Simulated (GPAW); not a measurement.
**STM contrast on 1T-VS2 monolayer**

What would a tunnelling microscope show on 1T-VS2 monolayer?

Program: GPAW 26.7.0. Level of theory: GPAW, PAW setups; layer in a repeated cell with vacuum, relaxation of atoms and in-plane cell, in the first sound run; inputs show where later runs differ. Results are calculated unless marked as measured.

## 1. Starting point

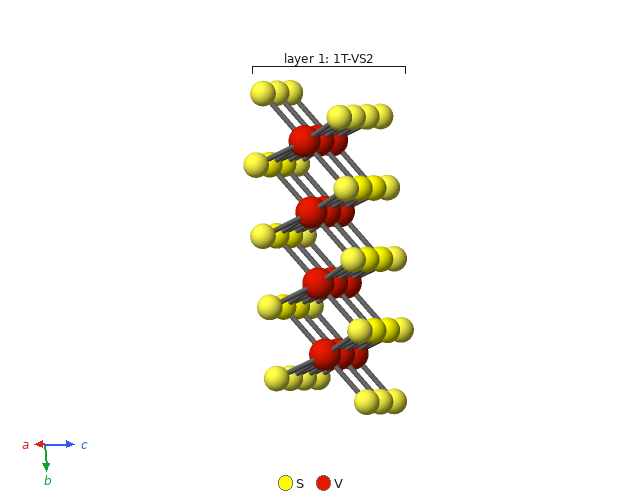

Start, viewed from the side, with the c axis across the page; sulfur yellow, vanadium red. 2×3×1 cells are drawn. Some periodic images of atoms are drawn too.

The cell holds 3 atoms: 2 S and 1 V. Its edges and angles: a = 3.170 Å, b = 3.170 Å, c = 21.248 Å, α = 90.0°, β = 90.0°, γ = 120.0°. Vacuum lies along c.

Coordinates:

```cif
data_structure
_symmetry_space_group_name_H-M 'P 1'
_symmetry_Int_Tables_number 1
_cell_length_a 3.1700
_cell_length_b 3.1700
_cell_length_c 21.2485
_cell_angle_alpha 90.000
_cell_angle_beta 90.000
_cell_angle_gamma 120.000
_cell_volume 184.92
loop_
_atom_site_label
_atom_site_type_symbol
_atom_site_fract_x
_atom_site_fract_y
_atom_site_fract_z
_atom_site_occupancy
S1 S 0.66667 0.33333 0.42356 1
V2 V 0.00000 0.00000 0.50000 1
S3 S 0.33333 0.66667 0.57644 1
```

## 2. Relaxing the atoms

The atoms are relaxed first, since the surface dipole, and with it the work function, follows the positions of the outer layers.

The input, run.py:

```python
import json
import numpy as np
from ase import Atoms
from ase.filters import FrechetCellFilter
from ase.optimize import BFGS
from gpaw import GPAW, PW

slab = Atoms(
    ['S', 'V', 'S'],
    positions=[
        [1.58500, 0.91510, 9.00000],
        [0.00000, 0.00000, 10.62425],
        [-0.00000, 1.83020, 12.24849]],
    cell=[[3.17, 0.0, 0.0], [-1.585, 2.7453, 0.0], [0.0, 0.0, 21.2485]],
    pbc=[True, True, True],
    magmoms=[0.0, 1.0, 0.0])

slab.calc = GPAW(mode=PW(600), xc='PBE', kpts={'size': (12, 12, 1), 'gamma': True},
                 occupations={'name': 'fermi-dirac', 'width': 0.05}, nbands='160%',
                 convergence={'density': 1e-05}, maxiter=200,
                 symmetry={'tolerance': 1e-3}, txt='slab.txt')
result = {}
# The in-plane cell is free; stress needs a cell that repeats along all three vectors
path = []
opt = BFGS(FrechetCellFilter(slab, mask=[1, 1, 0, 0, 0, 1]), maxstep=0.2)
opt.attach(lambda: path.append((slab.get_potential_energy(), slab.positions.tolist(), slab.get_forces().tolist())))
result['relaxed'] = bool(opt.run(fmax=0.02, steps=45))
result['path'] = path
result['cell'] = slab.cell.tolist()
print('in-plane lattice', slab.cell.cellpar().round(4)[[0, 1, 5]])
energy = slab.get_potential_energy()
fermi = slab.calc.get_fermi_level()
v = slab.calc.get_electrostatic_potential().mean((0, 1)) - fermi
n = slab.calc.get_pseudo_density().mean((0, 1))
L = slab.cell[2, 2]
z = np.arange(len(v)) * L / len(v)
low, high = slab.positions[:, 2].min(), slab.positions[:, 2].max()
below, above = np.interp([low - 6.8, high + 6.8], z, v)
slopes = [np.interp(x, z, np.gradient(v, z)) for x in (low - 6.8, high + 6.8)]
eps = np.array([[slab.calc.get_eigenvalues(k, s) for k in range(len(slab.calc.get_ibz_k_points()))]
                for s in range(slab.calc.get_number_of_spins())]) - fermi
top, bottom = eps[eps < 0].max(), eps[eps > 0].min()
dipole = slab.get_dipole_moment()[2]
print(f'energy {energy:.4f} eV, Fermi level {fermi:.4f} eV, dipole {dipole:.5f} e A')
print(f'potential 6.8 A off the faces, from the Fermi level: lower {below:.4f} eV, upper {above:.4f} eV')
print(f'slope of the potential there: lower {slopes[0]:.5f}, upper {slopes[1]:.5f} eV/A')
print(f'nearest levels on the mesh: {top:.4f} and {bottom:.4f} eV')
print('magnetic moment', round(slab.get_magnetic_moment(), 3))
result.update(energy=energy, fermi=fermi, dipole=dipole, below=below, above=above, slopes=slopes, edges=[top, bottom],
              z=z.tolist(), v=v.tolist(), n=n.tolist(), positions=slab.positions.tolist(),
              forces=slab.get_forces(apply_constraint=False).tolist(), moments=slab.get_magnetic_moments().tolist())
json.dump(result, open('result.json', 'w'))
```

Run with:

```console
> OMP_NUM_THREADS=1 OPENBLAS_NUM_THREADS=1 python run.py
```

The log of the run:

```text
Step          Energy          fmax
BFGS:    0      -18.994246        1.792880
BFGS:    1      -19.084639        1.508682
BFGS:    2      -19.239467        0.541755
BFGS:    3      -19.257629        0.244531
BFGS:    4      -19.260146        0.236801
BFGS:    5      -19.271835        0.075979
BFGS:    6      -19.272617        0.022507
BFGS:    7      -19.272705        0.001989
in-plane lattice [  3.1912   3.1912 120.    ]
energy -19.2645 eV, Fermi level -2.1390 eV, dipole -0.00006 e A
potential 6.8 A off the faces, from the Fermi level: lower 5.5232 eV, upper 5.5235 eV
slope of the potential there: lower -0.00005, upper -0.00008 eV/A
nearest levels on the mesh: -0.0691 and 0.0043 eV
magnetic moment 0.352
```

Wall time 17 min (1 thread of Intel Xeon Platinum 8259CL at 2.50GHz (Skylake/Cascade Lake), shared host); peak memory 0.6 GiB.

This step gave:

```yaml
dipole_along_the_normal: -5.89e-5 e·Å
levels_nearest_the_fermi_level_on_the_mesh: -0.06910, 0.004298 eV from the Fermi level
site_moments: -0.02204, 0.3606, -0.02204 μB
sum_of_the_site_moments: 0.3165 μB
```

Electrostatic potential energy of an electron (without an applied field's), less the Fermi level, planar mean against z:

```csv
z (Å),"electrostatic potential energy of an electron (without an applied field's), less the Fermi level, planar mean (eV)"
0,5.52
2,5.52
4,5.52
6,5.52
8,4.20
10,-6.07
12,-17.8
14,5.40
16,5.52
18,5.52
20,5.52
```

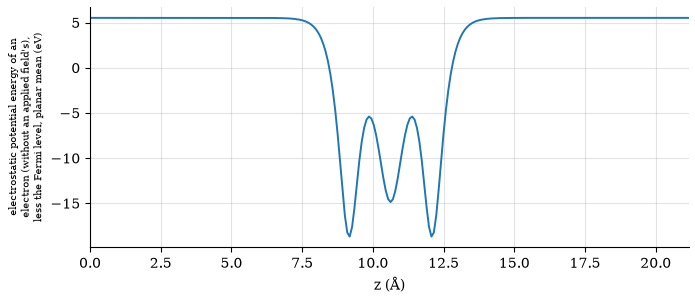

Electrostatic potential energy of an electron (without an applied field's), less the Fermi level, planar mean against z.

The pseudo valence density, planar mean by z:

```csv
z (Å),"pseudo valence density, planar mean (e/Å³)"
6,1.4e-4
8,0.0744
10,0.503
12,0.424
14,0.00688
16,1.4e-5
```

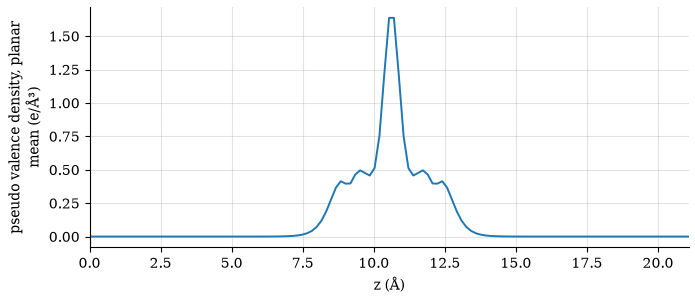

Pseudo valence density, planar mean, plotted against z.

Site moment by atom:

```csv
atom,site moment (μB)
S1,-0.022
V2,0.361
S3,-0.022
```

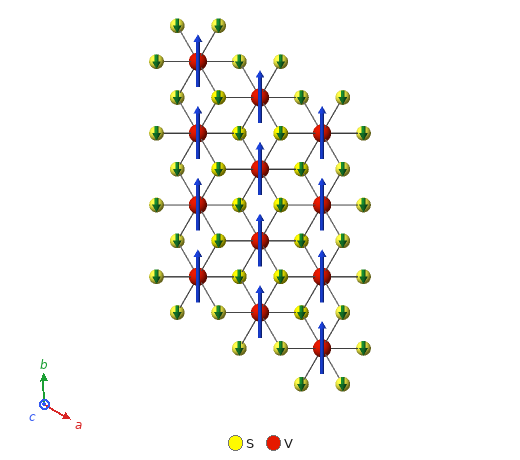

Site moment as arrows, the longest 0.361 μB. Up and down stand for the sign. Arrows give size and sign along the axis of quantisation, drawn up and down the page. Each arrow also spans its atom, so small moments look longer than they are. The two directions have two colours. 2×3×1 cells are drawn. Some periodic images of atoms are drawn too.

The relaxation lowered the energy of the cell by 0.279 eV (energies extrapolated to zero smearing; the optimiser's log prints free energies). The largest force left on a free atom is 0.0020 eV/Å.

## 3. The slab's potential

The work function is the vacuum plateau of the electrostatic potential less the Fermi level; a dipole layer lets the two faces have plateaus of their own.

This step: GPAW, PAW setups; slab in vacuum (GPAW 26.7.0).

The cell differs from the one that the last finished run ended in (c 21.248 → 20.945 Å).

The input, run.py:

```python
import json
import numpy as np
from ase import Atoms
from ase.dft.stm import STM
from gpaw import GPAW, PW

slab = Atoms(
    ['S', 'V', 'S'],
    positions=[
        [1.59560, 0.92122, 9.00000],
        [-0.00000, 0.00000, 10.47235],
        [-0.00000, 1.84243, 11.94468]],
    cell=[[3.19119, -0.0, 0.0], [-1.5956, 2.76365, 0.0], [0.0, 0.0, 20.9447]],
    pbc=[True, True, False],
    magmoms=[0.0, 1.0, 0.0])

slab.calc = GPAW(mode=PW(400), xc='PBE', kpts={'size': (12, 12, 1), 'gamma': True},
                 occupations={'name': 'fermi-dirac', 'width': 0.05}, nbands='160%',
                 convergence={'density': 1e-05}, maxiter=200,
                 poissonsolver={'dipolelayer': 'xy'},
                 symmetry={'tolerance': 1e-3}, txt='slab.txt')
result = {}
energy = slab.get_potential_energy()
fermi = slab.calc.get_fermi_level()
v = slab.calc.get_electrostatic_potential().mean((0, 1)) - fermi
n = slab.calc.get_pseudo_density().mean((0, 1))
L = slab.cell[2, 2]
z = np.arange(len(v)) * L / len(v)
low, high = slab.positions[:, 2].min(), slab.positions[:, 2].max()
below, above = np.interp([low - 6.8, high + 6.8], z, v)
slopes = [np.interp(x, z, np.gradient(v, z)) for x in (low - 6.8, high + 6.8)]
eps = np.array([[slab.calc.get_eigenvalues(k, s) for k in range(len(slab.calc.get_ibz_k_points()))]
                for s in range(slab.calc.get_number_of_spins())]) - fermi
top, bottom = eps[eps < 0].max(), eps[eps > 0].min()
dipole = slab.get_dipole_moment()[2]
print(f'energy {energy:.4f} eV, Fermi level {fermi:.4f} eV, dipole {dipole:.5f} e A')
print(f'potential 6.8 A off the faces, from the Fermi level: lower {below:.4f} eV, upper {above:.4f} eV')
print(f'slope of the potential there: lower {slopes[0]:.5f}, upper {slopes[1]:.5f} eV/A')
print(f'nearest levels on the mesh: {top:.4f} and {bottom:.4f} eV')
print('magnetic moment', round(slab.get_magnetic_moment(), 3))
result.update(energy=energy, fermi=fermi, dipole=dipole, below=below, above=above, slopes=slopes, edges=[top, bottom],
              z=z.tolist(), v=v.tolist(), n=n.tolist(), positions=slab.positions.tolist(),
              forces=slab.get_forces(apply_constraint=False).tolist(), moments=slab.get_magnetic_moments().tolist())

# Images need the states of the whole zone, up to time reversal
slab.calc = slab.calc.fixed_density(symmetry={'point_group': False}, txt='states.txt', nbands='220%',
                                    convergence={'bands': 'CBM+0.8'})
stm = STM(slab)
result['stm'] = []
for bias in [-0.5, 0.5]:
    height = high + 3.0
    current = stm.get_averaged_current(bias, height)
    x, y, h = stm.scan(bias, current)
    i, f = divmod(height / L * stm.ldos.shape[2], 1)
    I = abs((1 - f) * stm.ldos[:, :, int(i)] + f * stm.ldos[:, :, int(i) + 1])
    print(f'bias {bias} V: mean current at 3.0 A {current:.4e}, corrugation {np.ptp(h):.4f} A')
    result['stm'].append(dict(bias=bias, current=current, h=(h - high).tolist(), I=I.tolist()))
json.dump(result, open('result.json', 'w'))
```

The log of the run:

```text
energy -19.2252 eV, Fermi level -2.0905 eV, dipole -0.00013 e A
potential 6.8 A off the faces, from the Fermi level: lower 5.5232 eV, upper 5.5258 eV
slope of the potential there: lower 0.00002, upper -0.00002 eV/A
nearest levels on the mesh: -0.0660 and 0.0072 eV
magnetic moment 0.347
bias -0.5 V: mean current at 3.0 A 2.3135e-05, corrugation 0.3927 A
bias 0.5 V: mean current at 3.0 A 2.7838e-05, corrugation 0.4054 A
```

The job ended after 3.5 min (1 thread; peak memory 0.55 GiB).

Numbers from this step:

* dipole along the normal: -1.32e-4 e·Å
* levels nearest the Fermi level on the mesh: -0.06604, 0.007236 eV from the Fermi level
* upper work function: 5.526 eV
* lower work function: 5.523 eV
* site moments: -0.02175, 0.3554, -0.02175 μB
* corrugation -0.5: 0.3927 Å
* corrugation 0.5: 0.4054 Å
* sum of the site moments: 0.3119 μB

Table of electrostatic potential energy of an electron (without an applied field's), less the Fermi level, planar mean by z:

```csv
z (Å),"electrostatic potential energy of an electron (without an applied field's), less the Fermi level, planar mean (eV)"
0,5.52
1,5.52
2,5.52
3,5.52
4,5.52
5,5.52
6,5.52
7,5.43
8,3.37
9,-18.5
10,-8.13
11,-7.20
12,-18.0
13,3.71
14,5.45
15,5.52
16,5.53
17,5.53
18,5.53
19,5.53
20,5.53
```

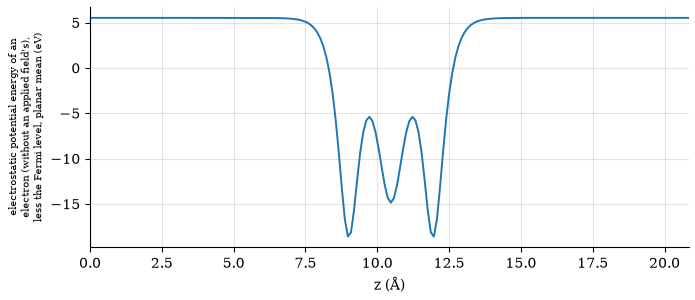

Electrostatic potential energy of an electron (without an applied field's), less the Fermi level, planar mean against z.

Table of pseudo valence density, planar mean by z:

```csv
z (Å),"pseudo valence density, planar mean (e/Å³)"
4,0
6,2.2e-4
8,0.121
10,0.692
12,0.391
14,0.00434
16,9.0e-6
```

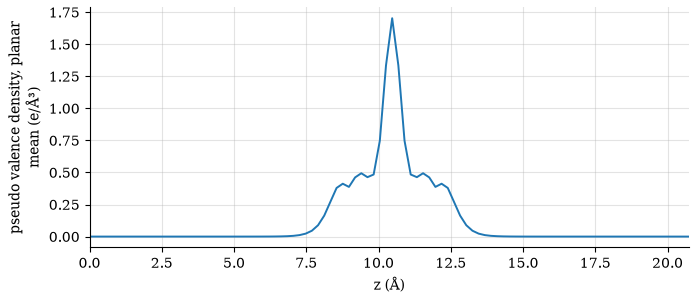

Pseudo valence density, planar mean, plotted against z.

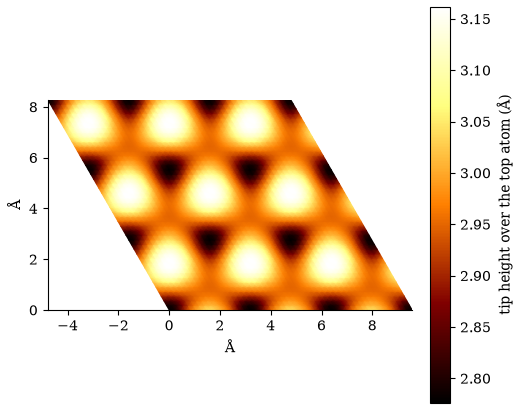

Tip height over the top atom over a1 and a2. Sample bias -0.5 V, constant current at the mean current 3.0 Å over the top atom. The cell is repeated, with its origin at the lower left corner.

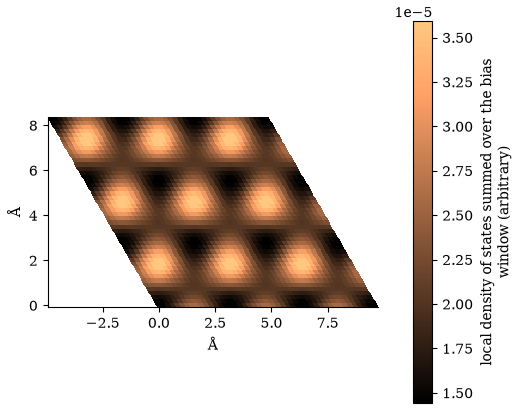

Local density of states summed over the bias window over a1 and a2. Sample bias -0.5 V, constant height 3.0 Å over the top atom. The cell is repeated, with its origin at the lower left corner.

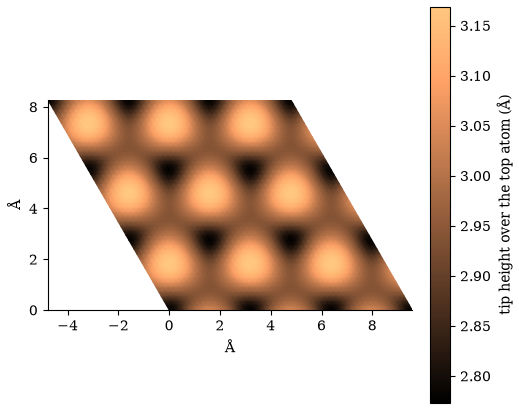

Tip height over the top atom over a1 and a2. Sample bias 0.5 V, constant current at the mean current 3.0 Å over the top atom. The cell is repeated, with its origin at the lower left corner.

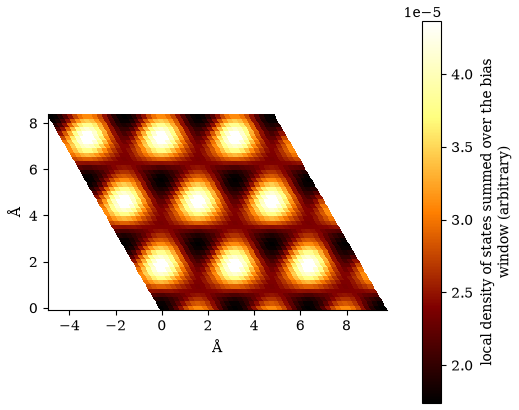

Local density of states summed over the bias window over a1 and a2. Sample bias 0.5 V, constant height 3.0 Å over the top atom. The cell is repeated, with its origin at the lower left corner.

The potential is flat to 1.6e-5 eV/Å where it is read, so the vacuum is wide enough.

## 4. A changed run

One more run, with changed settings.

Edit run.py of step 3 so:

```diff
@@ -3,3 +3,2 @@
 from ase import Atoms
-from ase.dft.stm import STM
 from gpaw import GPAW, PW
@@ -17,4 +16,4 @@
 slab.calc = GPAW(mode=PW(400), xc='PBE', kpts={'size': (12, 12, 1), 'gamma': True},
-                 occupations={'name': 'fermi-dirac', 'width': 0.05}, nbands='160%',
-                 convergence={'density': 1e-05}, maxiter=200,
+                 occupations={'name': 'fermi-dirac', 'width': 0.05}, nbands='80%',
+                 convergence={'density': 1e-05}, maxiter=75,
                  poissonsolver={'dipolelayer': 'xy'},
@@ -43,16 +42,2 @@
               forces=slab.get_forces(apply_constraint=False).tolist(), moments=slab.get_magnetic_moments().tolist())
-
-# Images need the states of the whole zone, up to time reversal
-slab.calc = slab.calc.fixed_density(symmetry={'point_group': False}, txt='states.txt', nbands='220%',
-                                    convergence={'bands': 'CBM+0.8'})
-stm = STM(slab)
-result['stm'] = []
-for bias in [-0.5, 0.5]:
-    height = high + 3.0
-    current = stm.get_averaged_current(bias, height)
-    x, y, h = stm.scan(bias, current)
-    i, f = divmod(height / L * stm.ldos.shape[2], 1)
-    I = abs((1 - f) * stm.ldos[:, :, int(i)] + f * stm.ldos[:, :, int(i) + 1])
-    print(f'bias {bias} V: mean current at 3.0 A {current:.4e}, corrugation {np.ptp(h):.4f} A')
-    result['stm'].append(dict(bias=bias, current=current, h=(h - high).tolist(), I=I.tolist()))
 json.dump(result, open('result.json', 'w'))
```

The log of the run:

```text
ValueError: Too few bands!  Electrons: 25.0, bands: 80%
```

The job ended after 1.2 s (1 thread; peak memory 0.11 GiB).

The input was rejected at the start.

The program's message: “ValueError: Too few bands! Electrons: 25.0, bands: 80%”

The change that led to it: nbands = "80 % of the filled bands".

## 5. Results

* work function, both faces: 5.53 eV
* dipole along the normal: -1.3e-4 e Å
* corrugation at -0.5 V: 0.393 Å
* corrugation at 0.5 V: 0.405 Å

In words: The tip height varies by 0.39 to 0.41 Å over the cell, much the same at every bias tried. Negative sample bias images filled states, positive bias empty ones. The images are of Tersoff-Hamann type: an s-wave tip, no tip-sample forces, heights closer than in a microscope. One magnetic start was tried; another order may lie lower. The layer's cell and atoms come from the relaxation; spin-orbit coupling and temperature are left out.

[Logs are printed without paths, hosts, clocks, repeated set-up lines and the standing remarks that a program may print on its own settings, such as how far it seeks lower states.]

[Hosts, paths, dates, database ids (printed as entryN), source tags and the programs' standing remarks are cut or masked in the printed files.]
